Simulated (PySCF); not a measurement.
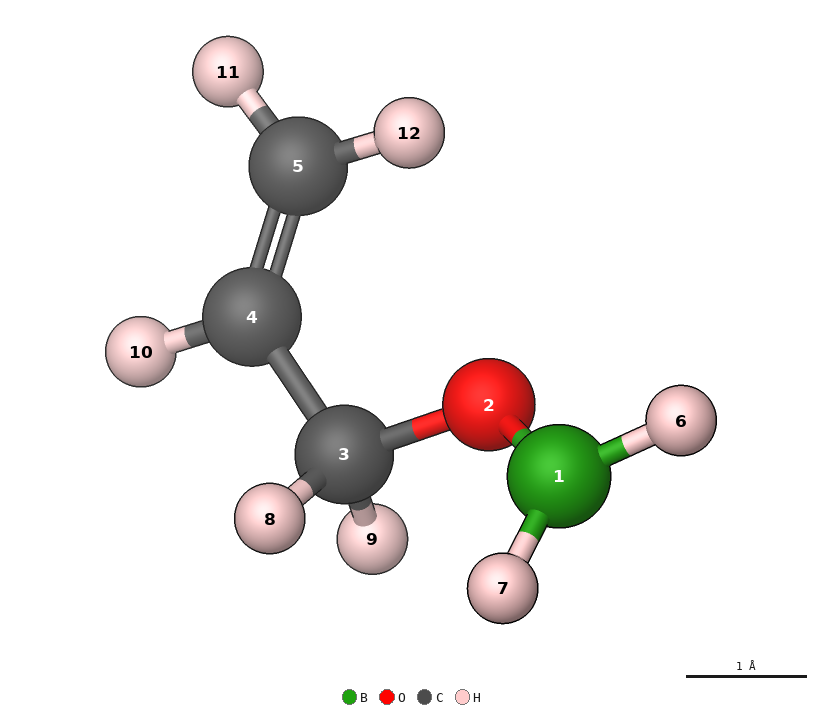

Atoms carry their numbers in the input. Geometry: a distorted geometry made from a computed GFN2-xTB structure, not a minimum.

**What is the geometry at C3?**

C3 has 4 neighbours (O2 at 1.41, C4 at 1.50, H8 at 1.10, H9 at 1.10 Å); the arrangement is tetrahedral.

**What is the geometry at C5?**

C5 has 3 neighbours (C4 at 1.32, H11 at 1.08, H12 at 1.08 Å); the arrangement is trigonal planar.

**What is the geometry at B1?**

B1 has 3 neighbours (O2 at 1.32, H6 at 1.17, H7 at 1.18 Å); the arrangement is trigonal planar.

**Describe the coordination of atom 4.**

C4 has 3 neighbours (C3 at 1.50, C5 at 1.32, H10 at 1.08 Å); the arrangement is trigonal planar.

**What is the dihedral angle O2–C3–C4–C5?**

1° in size, that is syn (eclipsed).

Run time: the PBE0/pcSseg-1 NMR shielding run behind this (12 atoms in its input) needed 6.2 s on one thread (processor not recorded).
